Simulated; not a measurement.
# Electron bands of honeycomb PbTe monolayer

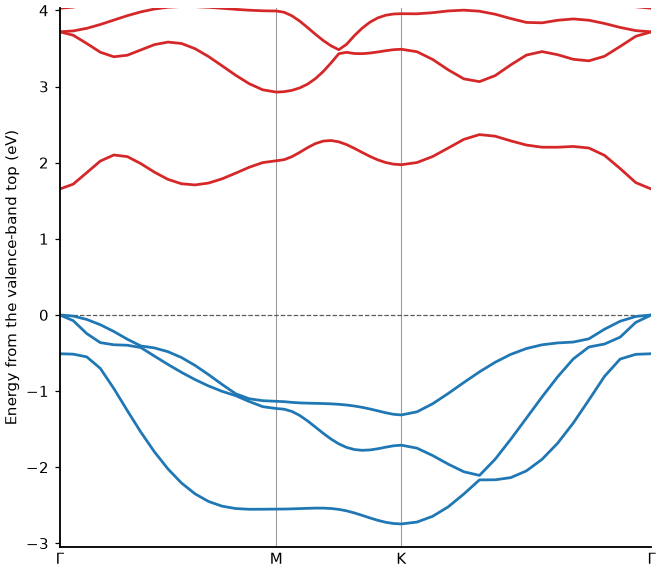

Honeycomb PbTe monolayer, with a = 4.251 Å in the plane. These bands were calculated with the PBE functional (a plane-wave cutoff of 420 eV and 12 × 12 × 1 k-points). Zero is the top of the valence band.

Both band edges lie at Γ on this path. The smallest gap on the path, 1.65 eV, is a vertical one to within 0.01 eV. The top valence bands (3 of them) reach down to −2.7 eV. PBE as a rule gives too small a gap, so the measured one is probably larger. Spin–orbit coupling is left out.

Run time: 13 s on 2 threads of Arm Neoverse V1, shared host (SCF, bands and DOS, PBE-D3(BJ), TePb, 2 atoms, k-mesh 12×12×1, cutoff 420 eV).
